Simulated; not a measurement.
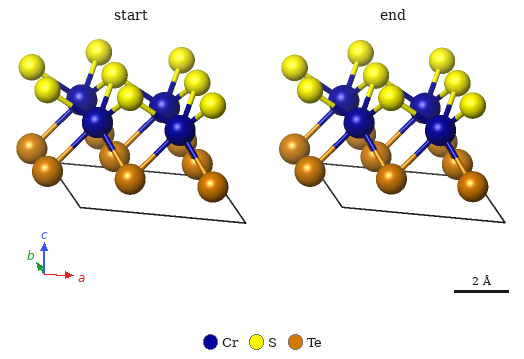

The structure of a slab of composition CrTeS before (left) and after (right) a relaxation, at one scale.

Style: ball-and-stick. Shown: the 2 × 2 repeat of the cell, outlined in the plane, without the vacuum, slightly off an axis.

The calculation used DFT, HSE06, plane waves, PAW. Set-up: plane-wave cutoff 420 eV; k-point mesh 6 × 6 × 1; occupations fermi dirac; smearing width 0.02 eV; no spin polarisation; cell and atoms relaxed; force threshold 0.005 eV/Å.

### Summarise the run.

The run was cut off at its time limit before the relaxation converged, so the last structure is only a point on the way. Over 2 geometry steps the energy falls by 29.9 meV per cell of the calculation. Largest force component: 0.45 eV/Å at the start, 0.044 eV/Å at the end. The atom that moves furthest relative to the cell and the layer's centre is the Te atom (0.009 Å along the normal (+c)). By element the largest moves are Te 0.009 Å, Cr 0.007 Å, S 0.001 Å. In the plane the drawn cell goes a 6.545 → 6.440 Å (−1.6 %), b 6.545 → 6.440 Å (−1.6 %). Among the contacts that change: Cr–Te 2.605 → 2.573 Å, Cr–S 2.321 → 2.300 Å.

Limits of the set-up: an element that often carries a moment was run without spin polarisation.

Time and hardware: the HSE06 relaxation behind this (3 atoms in its input) was stopped at its time limit after 9.6 min of wall time on 4 threads of Intel Xeon at 2.5 GHz (Skylake/Cascade Lake), with a peak memory of 3.4 GiB. The host was shared, so the time is rough. The program was a development build.
